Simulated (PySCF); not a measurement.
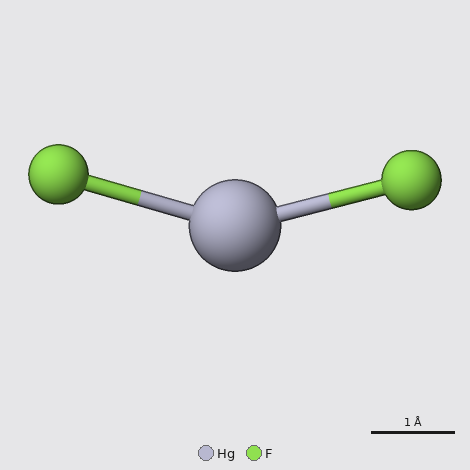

Ball-and-stick drawing of a structure.

State: charge −1, doublet.

Description:

Formula HgF2(-). The point group is C2v. It is an open-shell species. Coordination: 1 Hg bent.

More results for the same structure follow; atom numbers are the same in all pictures, views and colours differ. The geometry was computed by an optimisation with B3LYP/def2-SVPD with core potentials.

## Spin distribution

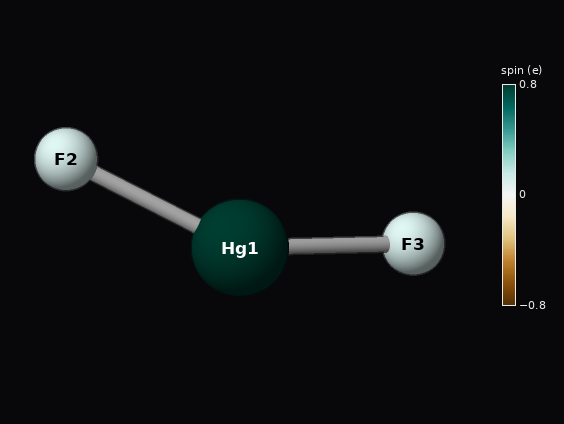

Atoms are coloured by their Mulliken spin populations. Method: UKS-based B3LYP, Hg def2-SVPD with ECP60, F def2-SVPD; scalar-relativistic core potentials; density fitting (PySCF 2.14.0).

Give the Mulliken spin populations atom by atom.

```json
{"atom": "Hg1", "value (e)": "0.80"}
{"atom": "F2", "value (e)": "0.10"}
{"atom": "F3", "value (e)": "0.10"}
```

The run warned: a mode under 25 cm-1 is near the numerical noise.

## Electronic properties

Properties computed with UKS-based B3LYP, Hg def2-SVPD with ECP60, F def2-SVPD; scalar-relativistic core potentials; density fitting (PySCF 2.14.0).

Predict the main results.

- HOMO energy (Kohn–Sham orbital): −0.81 eV
- ⟨S²⟩ of the determinant: 0.754
- mean static polarisability: 56.1 bohr³
- harmonic zero-point energy: 3.9 kJ/mol

The run warned: a mode under 25 cm-1 is near the numerical noise.

## Charges

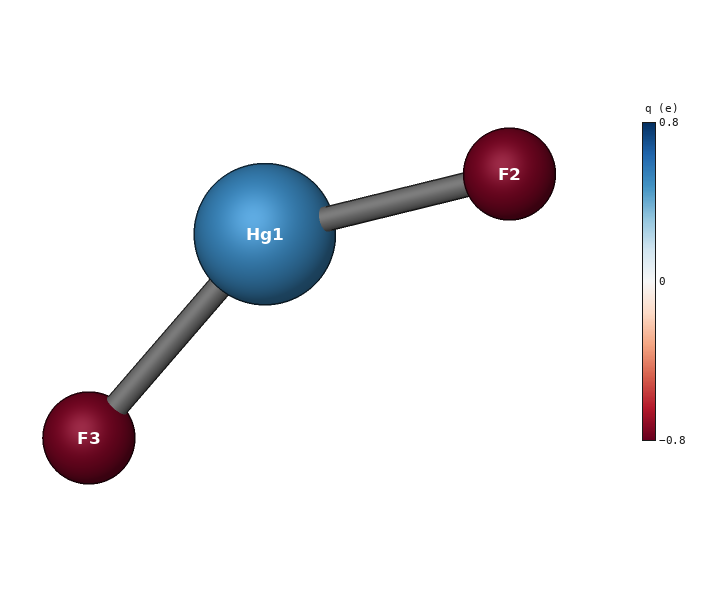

Atoms are coloured by their atomic polar tensor charges. Level of theory: UKS-based B3LYP, Hg def2-SVPD with ECP60, F def2-SVPD; scalar-relativistic core potentials; density fitting (PySCF 2.14.0).

Give the atomic polar tensor charges atom by atom.

```tsv
atom	value (e)
Hg1	0.53
F2	−0.77
F3	−0.77
```

The run warned: a mode under 25 cm-1 is near the numerical noise.

Mulliken values depend strongly on the basis set. Its softest mode lies under 30 cm⁻¹, so another, bent or twisted shape can't be ruled out.

Time and hardware: the PySCF run behind this (3 atoms in its input) needed 20 s of wall time on 4 threads (processor not recorded).
